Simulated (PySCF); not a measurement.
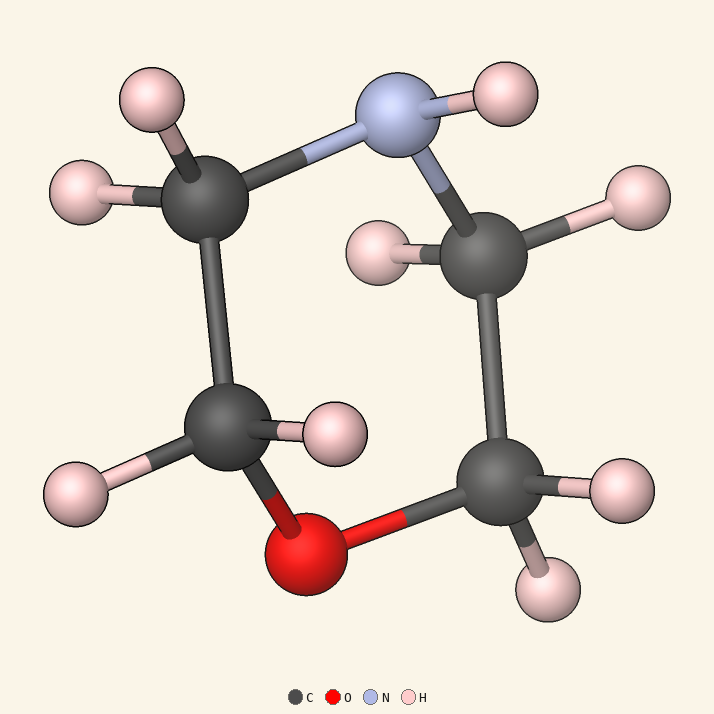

The picture shows a molecular structure as a ball-and-stick model. Every bond is drawn as one stick, whatever its order.

The geometry was computed by an optimisation with PBE0-D3(BJ)/def2-SVP. No frequency run is at hand to confirm it as a minimum.

**What is the molecular formula?**

C₄H₉NO, 15 atoms: 4 carbon, 9 hydrogen, 1 nitrogen and 1 oxygen.

**Give a SMILES string for it.**

C1COCCN1

More results for the same structure follow; atom numbers are the same in all pictures, views and colours differ.

### Shape

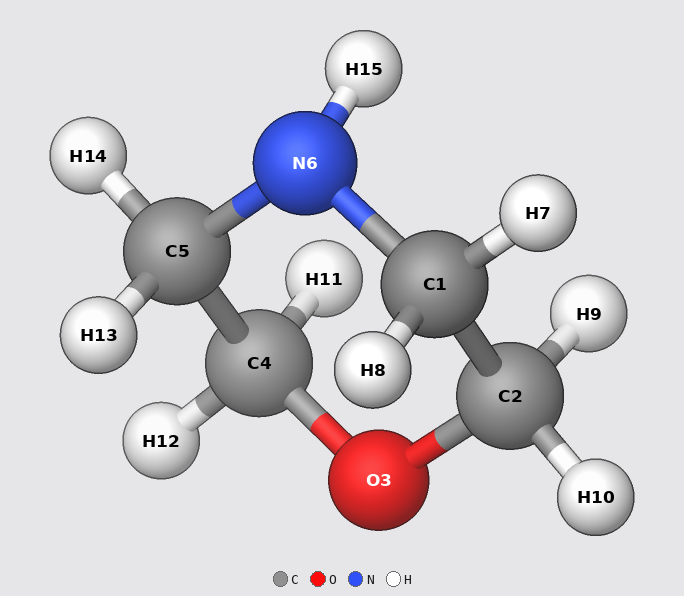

Atoms carry their numbers in the input. No frequency run is at hand to confirm it as a minimum.

Give these bond angles: C2–O3–C4, C1–C2–O3, O3–C2–H9, O3–C2–H10, C1–C2–H9, C1–C2–H10, C2–C1–N6, C2–C1–H8, C2–C1–H7, N6–C1–H8, N6–C1–H7, C1–N6–C5, C1–N6–H15.

| angle | degrees |
| --- | --- |
| C2–O3–C4 | 112.2 |
| C1–C2–O3 | 111.1 |
| O3–C2–H9 | 110.1 |
| O3–C2–H10 | 107.0 |
| C1–C2–H9 | 109.5 |
| C1–C2–H10 | 111.4 |
| C2–C1–N6 | 112.7 |
| C2–C1–H8 | 108.6 |
| C2–C1–H7 | 110.5 |
| N6–C1–H8 | 108.2 |
| N6–C1–H7 | 109.7 |
| C1–N6–C5 | 110.8 |
| C1–N6–H15 | 109.6 |

### Ring current

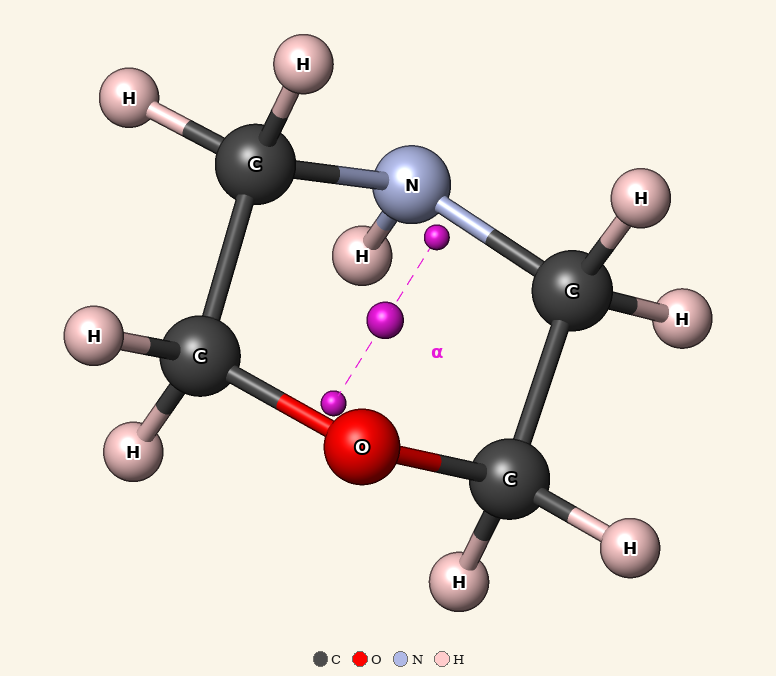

The small points mark where nucleus-independent chemical shifts (NICS) were computed: at the centre of each lettered ring and 1 Å above and below it. No frequency run is at hand to confirm it as a minimum. Properties computed with GIAO WP04/pcSseg-1 NMR shielding, non-relativistic, IEF-PCM chloroform (PySCF 2.14.0).

Give NICS(0), NICS(1) and the out-of-plane component NICS(1)zz for each ring (means of the two sides).

```
ring  members  NICS(0)  NICS(1)  NICS(1)zz
   α     C4NO     −0.7     −0.9        3.3
```

Values in ppm.

**What do the values say about the ring currents?**

Ring α: weak, as in a non-aromatic ring. NICS is one index among several.

### NMR shielding

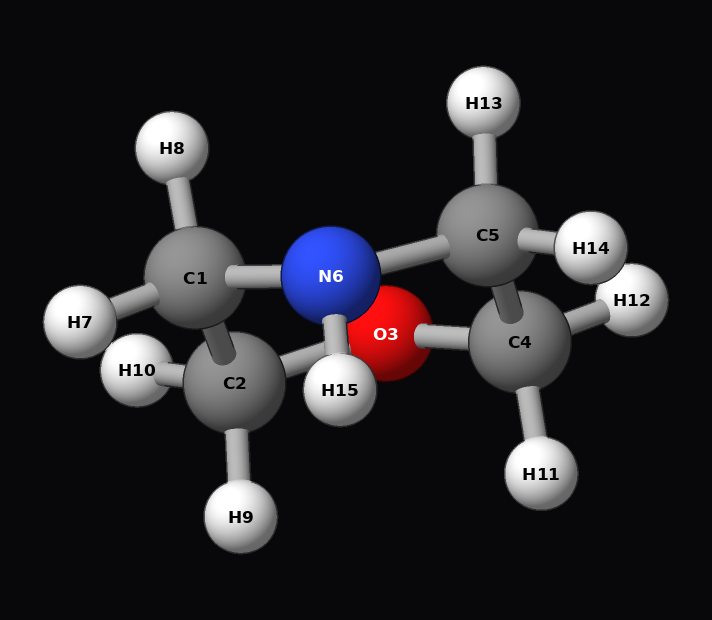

No frequency run is at hand to confirm it as a minimum. Method: GIAO WP04/pcSseg-1 NMR shielding, non-relativistic, IEF-PCM chloroform (PySCF 2.14.0). Principal shieldings σ11 ≤ σ22 ≤ σ33, span Ω = σ33 − σ11, skew κ = 3(σiso − σ22)/Ω.

Give the shielding tensors of the N atoms.

```tsv
atom	σ11	σ22	σ33	σiso	Ω	κ
N6	178.3	194.7	245.1	206.0	66.8	0.51
```

Shieldings and span in ppm.

### Quadrupole coupling

No frequency run is at hand to confirm it as a minimum. Electric field gradients from the ground-state density, PBE0/pcSseg-1 in acetonitrile (IEF-PCM) (PySCF 2.14.0), non-relativistic apart from any core potentials.

Give the largest field-gradient component, the quadrupole coupling constant and the asymmetry for 17O at O3 (Q = −25.6 mb), 14N at N6 (Q = 20.44 mb), 2H at H7 (Q = 2.86 mb), 2H at H8 (Q = 2.86 mb), 2H at H9 (Q = 2.86 mb), 2H at H10 (Q = 2.86 mb).

| atom | V_zz (a.u.) | e²qQ/h (MHz) | η |
| --- | --- | --- | --- |
| O3 | −1.942 | 11.68 | 0.99 |
| N6 | −1.181 | −5.67 | 0.10 |
| H7 | 0.282 | 0.189 | 0.04 |
| H8 | 0.278 | 0.187 | 0.05 |
| H9 | 0.261 | 0.175 | 0.06 |
| H10 | 0.281 | 0.189 | 0.06 |

Wall-clock times with 15 atoms in the input: WP04/pcSseg-1 NMR shielding, 20 s; PBE0/pcSseg-1 NMR shielding, 22 s; PBE0-D3(BJ)/def2-SVP geometry optimisation, 62 s. They ran on one thread of Arm Neoverse N1. This isn't a like-for-like benchmark. The hosts were shared with other jobs.
